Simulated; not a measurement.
# KF (model cell, started as wurtzite): heat capacity C_V against temperature, fitted and tested on a withheld row

System: KF (model cell, started as wurtzite), 2 K and 2 F in the cell, space group P6_3/mmc. Cell as run: a = 4.486, b = 4.486, c = 5.275 Å, angles 90.0, 90.0, 120.0°, 4 atoms. From the study “KF (model cell, started as wurtzite): from the cell to its phonons”.

Method: DFT r2SCAN, scalar-relativistic, plane waves, PAW; PAW set soft_1. Settings shared by all rows: cutoff 500 eV, 6×6×4 k-mesh, 3×3×2 q-mesh, fixed occupations, PAW set soft 1. The program's warnings: phonon interpolation lacks quadrupole term and structure snapped to symmetry. Without the field, the optical modes at Γ span 87 to 218 cm⁻¹. With the macroscopic field of the longitudinal modes the top of the zone-centre spectrum lies at 321 cm⁻¹, against 218 cm⁻¹ without it. The starting cell was built on a prototype and not taken from a measurement, so the phase need not exist. These are harmonic frequencies at zero temperature: anharmonic shifts, linewidths and thermal expansion are left out.

Harmonic thermodynamic functions per atom, from the density of states. Interpolated from a 3×3×2 q mesh.

Computed values, one withheld:

| temperature (K) | heat capacity C_V (J/mol-atom/K) |
| --- | --- |
| 0 | 0.00 |
| 50 | 6.98 |
| 100 | 15.80 |
| 200 | 21.91 |
| 300 | 23.51 |
| 400 | 24.12 |
| 500 | ? |
| 600 | 24.57 |
| 700 | 24.67 |
| 800 | 24.73 |
| 900 | 24.78 |
| 1000 | 24.81 |

Fit the rows given and predict the heat capacity C_V at temperature = 500 K.

**Law.** At high temperature the harmonic heat capacity approaches 3R as C_V = 3R (1 − Θ²/20T² + b/T⁴), a parabola in 1/T², with Θ the second-moment Debye temperature. Only rows above 0.85 × 3R are used. In symbols, C_V = c0 + c1 w + c2 w², w = 10⁴/T², with heat capacity C_V in J/mol-atom/K.

**Fit.** Least squares on 8 rows gives c0 = 24.9433, c1 = -13.5218 and c2 = 5.5567.

| temperature (K) | w | computed | fit | computed − fit |
| --- | --- | --- | --- | --- |
| 200 | 0.25 | 21.91 | 21.910 | 0.000 |
| 300 | 0.11111 | 23.51 | 23.509 | 0.001 |
| 400 | 0.0625 | 24.12 | 24.120 | 0.000 |
| 600 | 0.027778 | 24.57 | 24.572 | -0.002 |
| 700 | 0.020408 | 24.67 | 24.670 | 0.000 |
| 800 | 0.015625 | 24.73 | 24.733 | -0.003 |
| 900 | 0.012346 | 24.78 | 24.777 | 0.003 |
| 1000 | 0.01 | 24.81 | 24.809 | 0.001 |

The intercept, 24.94, stands against 3R = 24.94 J/(mol K). From the linear term, Θ = √(−20 × 10⁴ c1 / c0) = 329 K.

**Prediction.** At temperature = 500 K, w = 0.04, so the law predicts 24.411 J/mol-atom/K. The computed value is 24.41 J/mol-atom/K, within one unit of its last digit of the prediction. The row lies between fitted rows, so this is an interpolation. The miss is of the size of the rounding of the printed values.

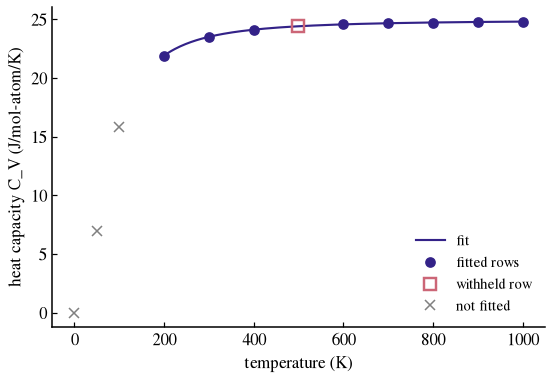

The rows, the fitted law and the withheld row.

Cost of the run (DFPT phonons, r2SCAN, KF, 4 atoms, k-mesh 6×6×4, cutoff 500 eV, q-mesh 3×3×2): 14 min of wall time on 4 threads of Arm Neoverse V1, shared host.

[Hosts, paths, dates, database ids (printed as entryN), source tags and the programs' standing remarks are cut or masked in the printed files.]
